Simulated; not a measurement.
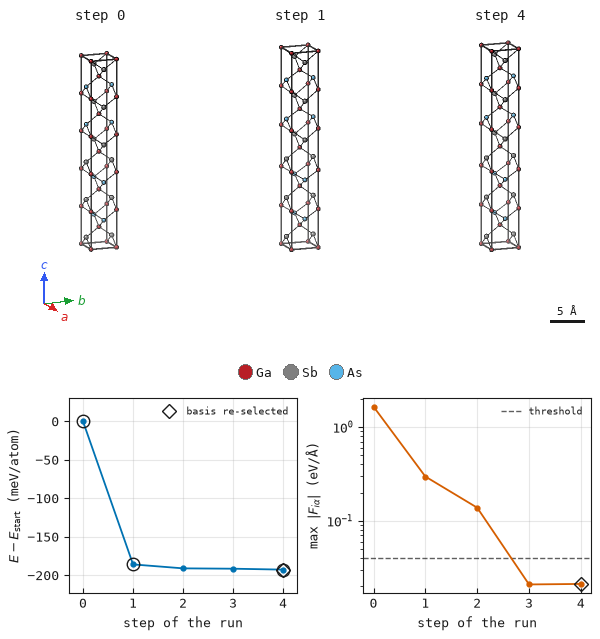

Frames of a relaxation of a crystal of Ga₅Sb₃As₂ (a generated structure, set up in I-4m2) (coarse preliminary run), marked on the history of the run. The picture is a ball-and-stick view of the conventional cell (2 times the calculation's cell), seen slightly off an axis. Lengths and directions refer to the drawn axes.

Theory: DFT PBE, scalar-relativistic, plane waves, PAW.

Input file:
```yaml
crystal:
  lattice:
    - [-2.01316851, 2.01316851, 14.23525106]
    - [2.01316851, -2.01316851, 14.23525106]
    - [2.01316851, 2.01316851, -14.23525106]
  atoms:
    - { symbol: Ga, position: [0.6, 0.6, 0.0] }
    - { symbol: Ga, position: [0.2, 0.2, 0.0] }
    - { symbol: Ga, position: [0.8, 0.8, 0.0] }
    - { symbol: Ga, position: [0.4, 0.4, 0.0] }
    - { symbol: Ga, position: [0.0, 0.0, 0.0] }
    - { symbol: Sb, position: [0.25, 0.75, 0.5] }
    - { symbol: Sb, position: [0.45, 0.95, 0.5] }
    - { symbol: Sb, position: [0.05, 0.55, 0.5] }
    - { symbol: As, position: [0.85, 0.35, 0.5] }
    - { symbol: As, position: [0.65, 0.15, 0.5] }
basis:
  ecutwfc: 420
kpoints:
  mp_grid: { grid: [6, 6, 6] }
hamiltonian:
  xc: pbe
scf:
  occupations: { method: gaussian, width: 0.1 }
  lower_state_search: "off"
output:
  forces: true
  stress: true
  eigenvalues: true
relax:
  adjacent_minimum: "off"
  f_tol: 0.04
  max_steps: 70
  cell: { stress_tol: 0.4 }
```

Run as
```bash
dft run input.yaml --threads 4 --pin off --max-ram 8192MiB --backend cpu --events-out ev --progress --plain --runs-dir out
```

Q: What happens along the run?

A: The largest moves relative to the cell, 0.16 Å, are those of Ga1 and Ga4. Ga4 goes along −c. By element the largest moves are Ga 0.16 Å, Sb 0.08 Å, As 0.04 Å. Cell: a = b 4.026 → 4.269 Å (+6.0 %), c 28.471 → 30.055 Å (+5.6 %). Volume +18.6 %. Among the contacts that change: Ga1–Sb8 2.466 → 2.658 Å, Ga1–As10 2.466 → 2.544 Å. Bond angles that change, for instance: As9–Ga4–As9 109.5° → 114.1°, Ga3–As9–Ga3 109.5° → 114.1°, Ga4–Sb7–Ga4 109.5° → 106.8°. The space group stays I-4m2 (No. 119). Over 3 accepted moves (4 points after the start) the energy falls by 193 meV per atom. The largest force component goes from 1.6 to 0.021 eV/Å. The pressure goes from 13.76 to 0.10 GPa. The SCF was repeated once at an unchanged geometry on a basis and grid sized afresh for the cell, which shifted the energy by 1.2 meV per atom at most. Energy changes below include the shifts from bases selected anew. From step 0 to 1: Ga atoms move most (0.17 Å), volume +15.0 %, energy −186 meV per atom. From step 1 to 4: Ga atoms move most (0.04 Å), volume +3.1 %, energy −6.8 meV per atom.

Timing: the PBE cell relaxation behind this (10 atoms in its input) took 2.7 min of wall time on 4 threads of Intel Xeon at 2.5 GHz (Skylake/Cascade Lake), with a peak memory of 1.1 GiB. The host was shared, so the time is rough. The program was a development build.
